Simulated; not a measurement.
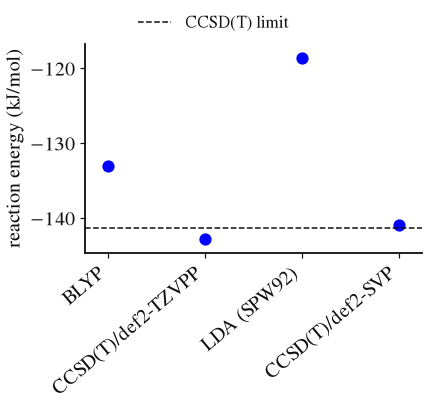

Electronic reaction energy of CH₇FSi₂ (C[SiH2][SiH2]F) + SiH₄O (O[SiH3]) → Si₂H₅OF (F[SiH2]O[SiH3]) + CH₆Si (C[SiH3]) (SMILES in brackets) at several levels (functionals in def2-TZVPP unless a basis is named), isolated molecules at PBE0-D4 triple-zeta geometries, minima by their frequencies, no zero-point or thermal terms. The line is frozen-core CCSD(T) at the basis limit (MP2 extrapolated from triple and quadruple zeta, plus CCSD(T) less MP2 in a smaller set). The distance of CCSD(T)/def2-TZVPP and CCSD(T)/def2-SVP to the limit includes basis error.

### What range do the values span, the line included?

From −142.8 kJ/mol (CCSD(T)/def2-TZVPP) to −118.7 kJ/mol (LDA (SPW92)).

### Give the values.

| level | kJ/mol | less CCSD(T) limit |
| --- | --- | --- |
| BLYP | −133.0 | 8.4 |
| CCSD(T)/def2-TZVPP | −142.8 | −1.4 |
| LDA (SPW92) | −118.7 | 22.7 |
| CCSD(T)/def2-SVP | −141.0 | 0.4 |
| CCSD(T) limit | −141.4 | 0.0 |

Known limits of this run: one conformer of each flexible molecule.
